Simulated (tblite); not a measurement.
## C$_{5}$H$_{6}$ClNS: molecular dynamics (part 1 of 2)

C$_{5}$H$_{6}$ClNS, computed with GFN2-xTB Langevin dynamics, gas phase (tblite 0.8.0).

It belongs to a series of runs on one base structure; here: constitutional isomer.

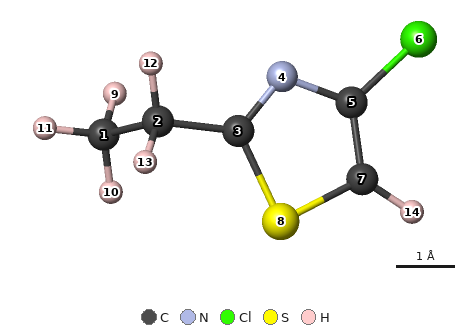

*The structure as given in the input (ball-and-stick view, seen at a tilt; atoms are numbered from 1 in the order of the input).*

Bond lengths as drawn: C–C 1.36 to 1.53 Å, C–Cl 1.71 Å, C–H 1.07 to 1.09 Å, C–N 1.28 to 1.35 Å and C–S 1.72 to 1.75 Å.

## The input
```
{"job": {"kind": "md", "xc": "GFN2-xTB", "basis": "xTB", "temperature": 400, "steps": 2000, "every": 50}, "charge": 0, "multiplicity": 1}
C     -2.095419     0.118266    -0.618835
C     -1.295966     0.138656     0.686833
C      0.151654    -0.035386     0.414608
N      0.993347     0.923391     0.269888
C      2.233737     0.468935    -0.018668
Cl     3.504312     1.583871    -0.247402
C      2.368490    -0.882978    -0.103121
S      0.850703    -1.629359     0.195040
H     -1.775610     0.929694    -1.267212
H     -1.947300    -0.824968    -1.139646
H     -3.154481     0.236112    -0.406726
H     -1.437276     1.096257     1.189285
H     -1.642422    -0.665477     1.338271
H      3.245553    -1.457487    -0.314482
```

The first line tells a small driver script what to run in tblite; the rest is the geometry in Å.

Hardware: 1 CPU thread, shared host.

Run as:
```bash
OMP_NUM_THREADS=1 python <driver script> task.json out
```

## Log
```
t/fs     T/K      E/eV
    0.0   309.9   -666.31536
   25.0   168.2   -665.88365
   50.0   315.3   -665.85703
   75.0   296.0   -665.64902
  100.0   441.1   -665.74119
  125.0   362.6   -665.70757
  150.0   377.6   -665.54251
  175.0   283.7   -665.32980
  200.0   383.3   -665.71036
  225.0   388.9   -665.65885
  250.0   438.2   -665.66553
  275.0   405.6   -665.66586
  300.0   395.3   -665.52718
  325.0   520.1   -665.72999
  350.0   527.3   -665.45162
  375.0   454.0   -665.38713
  400.0   575.6   -665.60104
  425.0   478.4   -665.72674
  450.0   390.9   -665.57835
  475.0   567.6   -665.33496
  500.0   709.8   -665.32472
  525.0   496.7   -665.16570
  550.0   392.1   -665.31193
  575.0   476.4   -665.40339
  600.0   518.1   -665.36094
  625.0   461.3   -665.22616
  650.0   422.4   -665.42167
  675.0   529.5   -665.76221
  700.0   333.9   -665.26896
  725.0   482.2   -665.51499
  750.0   416.1   -665.18626
  775.0   587.0   -665.65171
  800.0   442.1   -665.23703
  825.0   383.1   -665.08990
  850.0   602.3   -665.55259
  875.0   515.4   -665.47681
  900.0   332.8   -665.09621
  925.0   501.8   -665.61181
  950.0   637.0   -665.47042
  975.0   361.6   -665.55769
 1000.0   317.7   -665.61223
```

## Trajectory as extended XYZ (Å, eV, eV/Å), 33 of the 41 frames kept, from step=0 to step=40
```
14
Properties=species:S:1:pos:R:3:forces:R:3 step=0 time_fs=0.0 energy=-666.31536 temperature=309.9
C    -2.0954    0.1183   -0.6188    0.0003  -0.0025  -0.0002
C    -1.2960    0.1387    0.6868   -0.0015   0.0004  -0.0021
C     0.1517   -0.0354    0.4146   -0.0020   0.0027  -0.0004
N     0.9933    0.9234    0.2699   -0.0015   0.0001   0.0042
C     2.2337    0.4689   -0.0187   -0.0019  -0.0002   0.0018
Cl    3.5043    1.5839   -0.2474   -0.0001  -0.0014   0.0028
C     2.3685   -0.8830   -0.1031    0.0006   0.0014  -0.0027
S     0.8507   -1.6294    0.1950    0.0024  -0.0022  -0.0029
H    -1.7756    0.9297   -1.2672    0.0050  -0.0037  -0.0013
H    -1.9473   -0.8250   -1.1396    0.0000  -0.0047  -0.0019
H    -3.1545    0.2361   -0.4067   -0.0031   0.0051   0.0004
H    -1.4373    1.0963    1.1893   -0.0005  -0.0005  -0.0007
H    -1.6424   -0.6655    1.3383    0.0020   0.0050   0.0067
H     3.2456   -1.4575   -0.3145    0.0002   0.0004  -0.0037
14
Properties=species:S:1:pos:R:3:forces:R:3 step=1 time_fs=25.0 energy=-665.88365 temperature=168.2
C    -2.0853    0.0152   -0.7018   -0.5045   1.6367   0.0858
C    -1.3156    0.1274    0.6319    0.9781   1.2827  -0.5070
C     0.1966    0.0191    0.4432   -2.1225  -1.0553   0.3951
N     1.0800    0.9126    0.3696   -0.8749   1.8524  -0.0486
C     2.2687    0.4609   -0.0173    0.2878   0.0709   0.0515
Cl    3.4782    1.5883   -0.2346    0.8720   0.6024  -0.1927
C     2.3676   -0.8588   -0.2099   -0.7524  -1.5118   0.3058
S     0.8213   -1.6027    0.2378    1.1055   0.1479  -0.8260
H    -1.7174    0.8589   -1.3755   -0.9020  -1.1166   0.7076
H    -1.9404   -0.9297   -1.1879    0.3659  -0.3392  -0.1579
H    -3.2047    0.0687   -0.4764    1.5233   0.3387  -0.4256
H    -1.5708    1.0747    1.1686    0.2516  -0.6583  -0.5339
H    -1.6118   -0.7018    1.2026   -0.3814  -1.0315   1.0845
H     3.1899   -1.4272   -0.5714    0.1534  -0.2191   0.0614
14
Properties=species:S:1:pos:R:3:forces:R:3 step=2 time_fs=50.0 energy=-665.85703 temperature=315.3
C    -1.9790   -0.0801   -0.6767    0.7620   0.1680  -1.3245
C    -1.3132    0.1312    0.6689    0.1072  -0.1544   0.0444
C     0.1660    0.0241    0.4704   -1.3755  -1.3601  -0.0949
N     0.9963    0.9557    0.2401   -0.2300   0.2590   0.4886
C     2.1896    0.4470   -0.0122    2.5713   0.3591  -0.7686
Cl    3.4702    1.6313   -0.2007   -0.3149  -0.6151  -0.0100
C     2.3569   -0.9185   -0.1431    1.3150   0.7225   0.2997
S     0.8579   -1.5919    0.1900   -1.2446  -0.6840   0.4648
H    -1.6665    0.6897   -1.3955   -0.4497   0.0400   0.2866
H    -1.7169   -1.0149   -1.1705    0.3712  -0.2446   0.3361
H    -3.0259   -0.1445   -0.5489   -1.1186   0.4659  -0.0004
H    -1.5412    1.1664    1.0275    0.0328  -1.0607   0.0626
H    -1.7420   -0.7183    1.2584    0.7444   1.0418   0.2925
H     3.2715   -1.5568   -0.2318   -1.1707   1.0625  -0.0770
14
Properties=species:S:1:pos:R:3:forces:R:3 step=4 time_fs=100.0 energy=-665.74119 temperature=441.1
C    -2.1541   -0.0299   -0.9425   -0.3086   0.2733  -0.3701
C    -1.3795    0.2348    0.4162    0.5935  -1.5739  -2.0562
C     0.1101   -0.0180    0.3381    1.1964  -0.0577  -0.7964
N     1.0339    0.8870    0.1366   -3.8547   0.9917   0.9265
C     2.2571    0.4886    0.0442    1.3313  -2.3803  -0.6082
Cl    3.4717    1.6149   -0.0552    0.9820   0.8165  -0.1785
C     2.4513   -0.8816   -0.0289   -0.5323   0.2422   0.4781
S     0.9118   -1.6358    0.3018    0.0149   0.5625  -0.3292
H    -1.9270    0.7103   -1.7171    0.0676   0.3100   0.4837
H    -1.9363   -0.9587   -1.4832    0.1217  -0.1666   0.8377
H    -3.2670    0.0075   -0.7842    1.1573  -0.0225   0.1280
H    -1.4993    1.2687    0.6159   -0.2698   0.6999   0.6471
H    -1.8265   -0.4802    1.0912    0.0131   0.2393   0.5917
H     3.3778   -1.4129   -0.2073   -0.5124   0.0657   0.2459
14
Properties=species:S:1:pos:R:3:forces:R:3 step=5 time_fs=125.0 energy=-665.70757 temperature=362.6
C    -2.2740    0.0604   -0.9330   -0.2735  -0.4427  -2.4356
C    -1.3473    0.1794    0.2292   -0.5855  -0.2463   0.7066
C     0.0854   -0.0531    0.1448    1.7738   0.3558   0.3553
N     0.9568    0.9171    0.2182   -1.0395  -0.0203  -0.9307
C     2.2030    0.5077    0.1218    2.4310  -1.5006  -0.0843
Cl    3.6021    1.6011   -0.0155   -1.2100  -0.6538   0.1652
C     2.4041   -0.8867    0.0859   -0.3287   1.4082   0.6311
S     0.8971   -1.6340    0.2785   -1.1797   0.1363  -0.6275
H    -2.0652    0.7124   -1.7847    0.2034   0.3603   0.2936
H    -2.2520   -0.9348   -1.3975    0.0124  -0.0359   0.3842
H    -3.2952    0.2555   -0.6297   -0.0426   0.0209   0.1845
H    -1.5000    1.1699    0.6331    0.0715   0.2152   0.4630
H    -1.7339   -0.6096    0.8486   -0.1687  -0.1385   1.1066
H     3.2312   -1.5636    0.1624    0.3361   0.5413  -0.2121
14
Properties=species:S:1:pos:R:3:forces:R:3 step=6 time_fs=150.0 energy=-665.54251 temperature=377.6
C    -2.2272    0.0692   -0.9565    0.2441   1.6419  -0.8782
C    -1.3664    0.1511    0.3214   -0.9600   1.2903  -0.3643
C     0.1197    0.0093    0.1108   -0.5186  -0.0416  -0.2903
N     0.9878    0.9587   -0.0671   -0.5320  -0.2795   1.1899
C     2.2542    0.5372    0.1558    0.1114  -2.0734  -0.2936
Cl    3.6422    1.5175    0.0345   -0.2523   0.2806   0.0580
C     2.3965   -0.8238    0.4073   -2.1250   0.3805  -1.2304
S     0.7978   -1.6303    0.1914    1.3593   1.6923   0.8799
H    -1.9322    0.9492   -1.5950    0.1677  -0.9072   0.3246
H    -2.1304   -0.8067   -1.5456    0.2864  -0.8803  -0.2739
H    -3.2907    0.2771   -0.8426    0.0453  -0.3810   0.7551
H    -1.6733    1.1793    0.6129    1.0128  -0.2569   0.3670
H    -1.7402   -0.4748    1.1431    0.3823  -0.3333  -0.4999
H     3.2203   -1.4738    0.3848    0.7787  -0.1325   0.2560
14
Properties=species:S:1:pos:R:3:forces:R:3 step=8 time_fs=200.0 energy=-665.71036 temperature=383.3
C    -2.2750    0.1206   -0.9104   -0.1563  -0.3639  -0.2273
C    -1.2819    0.4762    0.2486   -1.6397   1.0305  -1.2176
C     0.1411    0.1450    0.0700   -1.6621  -0.5726   0.6200
N     1.0312    1.0520    0.0565    1.6294  -1.2342  -0.0045
C     2.2410    0.4184    0.1150    1.0747   0.5050  -0.2098
Cl    3.7593    1.3157    0.0718   -0.9814  -0.4309   0.0099
C     2.2227   -0.9549    0.1819    2.3159   1.3358  -0.0846
S     0.7045   -1.5630    0.2288   -2.4043   0.3997  -0.2663
H    -2.2114    0.6775   -1.8325    0.5192   1.1489   0.1366
H    -2.1280   -0.8634   -1.3650   -0.1481  -0.4364   1.0268
H    -3.3146    0.2754   -0.5619    0.6622  -0.4414  -0.0532
H    -1.3919    1.5722    0.3848    0.4134  -0.3539  -0.1541
H    -1.7141    0.0675    1.1471    0.1760  -0.6106   0.3445
H     3.0760   -1.5989    0.1800    0.2011   0.0241   0.0797
14
Properties=species:S:1:pos:R:3:forces:R:3 step=9 time_fs=225.0 energy=-665.65885 temperature=388.9
C    -2.2762    0.0825   -0.7914    1.2634   0.8094  -2.0420
C    -1.3723    0.6566    0.3045    0.0900   1.0766  -1.1679
C     0.0496    0.1897    0.2255    1.4950  -0.0697   0.0066
N     1.0949    0.9450    0.1315    0.0258   1.3850  -0.0271
C     2.3367    0.3631    0.0263   -1.0046   0.3369   0.3374
Cl    3.8478    1.2502    0.0468   -1.0875  -0.2713  -0.1341
C     2.2799   -0.9807    0.0085   -2.5713   0.2800   0.4104
S     0.5891   -1.4991    0.2011    0.5086   0.0232  -0.2493
H    -2.0146    0.6015   -1.7797   -0.4510  -0.2185   1.2254
H    -2.0525   -0.9249   -1.0751   -0.1568  -0.8646   0.5786
H    -3.3172    0.2469   -0.6088   -0.3472  -0.0705   0.2310
H    -1.4222    1.7479    0.1169    0.6773  -0.2176   0.0664
H    -1.8515    0.6042    1.2566    0.0801  -0.8730   0.8929
H     2.9921   -1.7119   -0.0039    1.4782  -1.3259  -0.1284
14
Properties=species:S:1:pos:R:3:forces:R:3 step=10 time_fs=250.0 energy=-665.66553 temperature=438.2
C    -2.1505    0.0389   -0.6812    0.4289  -1.2891  -0.6515
C    -1.2063    0.7020    0.2811   -2.2137  -0.4174   2.8667
C     0.1486    0.2595    0.3276    1.5382  -0.1493  -0.8694
N     1.1681    1.0328    0.2920    0.4743  -0.1220  -0.4949
C     2.3373    0.3547    0.0190   -1.5199   0.4147   0.7375
Cl    3.7579    1.1763   -0.0496    1.3122   0.8144  -0.1672
C     2.1919   -0.9642   -0.0771    0.1595  -3.6211  -0.5157
S     0.5292   -1.4582    0.1821    0.6240   0.6083  -0.3163
H    -1.8059    0.1123   -1.7279   -0.3857   0.1438   0.4661
H    -2.1431   -1.0458   -0.4011   -0.3565   0.7613  -0.5337
H    -3.1341    0.4672   -0.5220   -0.0312  -0.1813  -0.3548
H    -1.3549    1.7599    0.3588    0.4426   0.7060  -0.4218
H    -1.6170    0.3185    1.2692    0.1423   0.5174  -0.3084
H     2.8459   -1.8547   -0.3593   -0.6150   1.8142   0.5635
14
Properties=species:S:1:pos:R:3:forces:R:3 step=11 time_fs=275.0 energy=-665.66586 temperature=405.6
C    -2.0123    0.0237   -0.6594   -0.5038  -0.0125   1.0503
C    -1.2197    0.7849    0.4620   -1.4205  -0.8845  -0.1080
C     0.1438    0.2860    0.3274    0.1342   0.1566   0.7206
N     1.1704    1.0485    0.3374    1.2682  -1.1853  -0.1456
C     2.2825    0.2635    0.1759    1.3673   1.4840  -0.8972
Cl    3.7752    1.1355   -0.1405   -0.4985  -0.4523   0.4031
C     2.1523   -1.0670   -0.0563    0.4322  -0.9846   0.6980
S     0.4760   -1.3971    0.1142   -0.3310  -0.9190  -0.0156
H    -1.2660   -0.0056   -1.4216   -0.1958   0.0724  -1.1245
H    -2.3221   -1.0347   -0.4964    0.3284   0.8824   0.4980
H    -2.9035    0.5950   -0.9324    0.2802  -0.1743  -0.1177
H    -1.2061    1.8162    0.1421   -0.0700   0.4367   0.2817
H    -1.5948    0.7090    1.5213    0.1349  -0.0903  -1.0983
H     2.8660   -1.9450   -0.0868   -0.9258   1.6708  -0.1448
14
Properties=species:S:1:pos:R:3:forces:R:3 step=12 time_fs=300.0 energy=-665.52718 temperature=395.3
C    -2.0673    0.0616   -0.7512    2.6631   1.4805   0.9571
C    -1.2652    0.7836    0.4374    0.2401   0.3046  -1.4657
C     0.1828    0.3302    0.3518   -1.1754  -0.0559   0.3005
N     1.2672    1.0125    0.3974   -1.0394   0.2867  -0.3169
C     2.3530    0.2385    0.1569    0.0632   2.4379   0.3470
Cl    3.8036    1.1367   -0.1800   -0.2579  -0.6452   0.3434
C     2.1147   -1.0646    0.1392   -1.3869   0.1402  -0.2841
S     0.4277   -1.4103    0.1022    0.4827   0.3839   0.4702
H    -1.4031    0.0371   -1.6256   -0.7232   0.1517   0.1179
H    -2.2894   -0.8960   -0.4290    0.1689  -2.2179   0.5447
H    -3.0215    0.4484   -0.8903   -1.2269   1.4598  -0.6417
H    -1.2798    1.9149    0.3832   -0.1201  -1.2915  -0.0488
H    -1.7548    0.4399    1.3404    0.2372   0.1752   0.3468
H     2.8315   -1.6948   -0.1562    2.0747  -2.6100  -0.6705
14
Properties=species:S:1:pos:R:3:forces:R:3 step=14 time_fs=350.0 energy=-665.45162 temperature=527.3
C    -2.1192    0.3312   -0.9225   -0.6511   0.0954   0.7705
C    -1.2766    0.8247    0.2445    0.5565   0.2192   0.6102
C     0.0959    0.3477    0.2521    1.0940  -1.7000   0.3875
N     1.1440    1.0731    0.2391    0.6121  -1.2064  -0.0728
C     2.2900    0.3043    0.1560   -0.1094   1.3346  -0.3446
Cl    3.8281    1.0065   -0.0451    0.0915   0.3583   0.0872
C     2.1243   -1.0201    0.0851    1.5735  -2.2153  -0.5394
S     0.5392   -1.4987    0.2423   -2.2290   1.4437  -0.0324
H    -2.2686    1.2364   -1.4894    0.0040  -0.4097  -1.0909
H    -1.7123   -0.5527   -1.4715   -0.6210   0.9821   0.5827
H    -3.0643    0.1943   -0.3863   -0.2089  -0.8856  -1.0301
H    -1.1244    1.8849    0.1198   -0.2147   0.6563   0.2871
H    -1.8013    0.6540    1.2001    0.4629  -0.1144  -0.2161
H     2.8100   -1.8718   -0.1733   -0.3605   1.4417   0.6010
14
Properties=species:S:1:pos:R:3:forces:R:3 step=15 time_fs=375.0 energy=-665.38713 temperature=454.0
C    -2.1905    0.4188   -1.0834    0.3130   0.4975   2.0153
C    -1.3187    0.8681    0.1784    0.9279  -2.2112  -1.2380
C     0.0726    0.2252    0.1573    1.0052   0.9038  -0.2218
N     1.1509    0.9351    0.0217    0.4847   0.3377  -0.1461
C     2.3535    0.2577    0.0097   -1.1318  -0.7641   0.6770
Cl    3.8554    1.0709    0.1044   -0.2837   0.1478  -0.2939
C     2.2668   -1.1026    0.1564   -4.3349   2.7971  -0.0078
S     0.4871   -1.4638    0.3240    0.9769  -0.1785  -0.2521
H    -2.7708    1.3416   -1.3016    0.7151  -0.8518  -0.8617
H    -1.4525   -0.0165   -1.8002   -1.4630   0.6039   0.1844
H    -2.9566   -0.2781   -0.6697    0.8352   0.0076  -0.8848
H    -1.2162    1.9257    0.1776    0.2584   0.6404   0.2449
H    -1.7857    0.4615    1.0502   -0.3960   0.2198   0.7018
H     2.8584   -1.9055    0.1953    2.0929  -2.1502   0.0829
14
Properties=species:S:1:pos:R:3:forces:R:3 step=16 time_fs=400.0 energy=-665.60104 temperature=575.6
C    -2.1390    0.3900   -1.1102    0.8308  -0.5349   3.7503
C    -1.2177    0.7606    0.1013    0.6202   0.7118  -0.5795
C     0.2000    0.2179   -0.0268   -1.7931   1.2815  -0.0163
N     1.2414    0.9712   -0.1496   -1.0474  -0.6184   0.1387
C     2.3270    0.2462    0.0834    0.9281  -1.6122   0.5580
Cl    3.7840    1.1133    0.1459    0.4750  -0.1902  -0.0684
C     2.1366   -1.1093    0.3806    1.3754   0.2560   0.1151
S     0.4616   -1.4521    0.3391    0.3561   0.0292  -0.0208
H    -3.0921    0.7751   -0.8943   -0.9922   0.8209  -0.4080
H    -1.5926    0.6873   -1.9042    0.7705   1.1216  -2.8632
H    -2.2048   -0.6550   -1.0618   -0.2207  -1.6259  -0.3815
H    -1.1753    1.9038    0.1481    0.0375  -1.5966   0.3454
H    -1.5575    0.2609    1.0125   -0.4268   0.6528   0.0013
H     2.8669   -1.9130    0.6769   -0.9134   1.3045  -0.5712
14
Properties=species:S:1:pos:R:3:forces:R:3 step=18 time_fs=450.0 energy=-665.57835 temperature=390.9
C    -2.1611    0.3081   -1.4099    1.2604   0.4305  -0.4191
C    -1.3214    0.8119   -0.1933    0.1631  -1.5894   0.4395
C     0.0672    0.2607   -0.0460    2.9624   0.5372  -0.3091
N     1.2323    0.9224   -0.1761   -2.5716   0.9534  -0.0359
C     2.3535    0.2826    0.1524   -0.8440  -1.5939   0.5472
Cl    3.9126    1.0299    0.2712   -0.7579  -0.1619  -0.2628
C     2.1252   -1.0398    0.5240   -0.9337   1.7020  -0.7364
S     0.4264   -1.3884    0.4132    0.4508  -0.1681   0.2561
H    -2.8688   -0.4551   -1.0551    0.1507   0.5172  -0.4563
H    -2.6575    1.2554   -1.8117    0.4895  -1.8144   0.1026
H    -1.4330   -0.1981   -2.1564   -1.4439   1.0825   0.9034
H    -1.2461    1.8595   -0.1588    0.2370   1.3744  -0.3318
H    -1.8704    0.5393    0.7220    0.1659  -0.1049  -0.1012
H     2.8701   -1.6976    0.8137    0.6713  -1.1647   0.4038
14
Properties=species:S:1:pos:R:3:forces:R:3 step=19 time_fs=475.0 energy=-665.33496 temperature=567.6
C    -2.1237    0.2414   -1.4613   -0.2194   2.1911   2.9161
C    -1.1864    0.8311   -0.3304   -2.1809  -1.3810   0.8206
C     0.1024    0.2672   -0.0541    2.8820   1.0329   0.1600
N     1.1903    1.0438   -0.0688   -1.0666  -1.0413   0.0171
C     2.3007    0.3477    0.2289   -0.2942  -2.1118  -0.2229
Cl    3.9015    0.9411    0.2829   -0.2748   0.3613  -0.1225
C     2.1012   -1.0283    0.3885    0.3517   0.4451   0.5885
S     0.3995   -1.3592    0.4607    0.6853  -0.0510  -0.6728
H    -2.0822   -0.8239   -1.4465   -0.3509  -0.4589  -0.0221
H    -3.1038    0.7151   -0.9929    1.3590  -1.3609  -2.1825
H    -1.7297    0.6559   -2.3716   -0.6360   0.0195  -0.4138
H    -1.1157    1.8571   -0.4150    0.6116   2.2654  -0.9748
H    -1.7594    0.8068    0.6126   -0.0767  -0.7136   0.1271
H     2.8597   -1.8146    0.5526   -0.7902   0.8033  -0.0180
14
Properties=species:S:1:pos:R:3:forces:R:3 step=20 time_fs=500.0 energy=-665.32472 temperature=709.8
C    -1.9465    0.1816   -1.3736    0.2094  -0.4214   3.1132
C    -1.1971    1.0077   -0.3316    0.6726   2.1620   0.6132
C     0.1254    0.3778   -0.0104   -1.0858  -0.6351   1.0580
N     1.1871    1.0777    0.0357    1.3702  -1.3727  -0.0386
C     2.2672    0.2804    0.2608   -0.2886  -1.9869   0.4010
Cl    3.8010    0.9216    0.2152    0.9719   0.5396   0.0294
C     2.0653   -1.1269    0.4735    1.5556   3.0149  -0.1186
S     0.4393   -1.3816    0.3983   -2.6085   0.3670  -0.5079
H    -1.1729   -0.4133   -1.7723    0.2366  -1.1634  -0.7807
H    -2.6882   -0.3841   -0.7709    0.2620   0.0837  -1.1614
H    -2.3039    0.8239   -2.0925   -1.3192   0.9713  -1.4386
H    -0.8647    2.0090   -0.7165   -0.0684  -0.6883  -0.4582
H    -1.8091    1.4473    0.5221    0.5264  -1.5410  -0.4163
H     2.7908   -1.8995    0.7337   -0.4344   0.6702  -0.2946
```

The tblite run behind this (14 atoms in its input) took 74 s of wall time on one thread (processor not recorded).
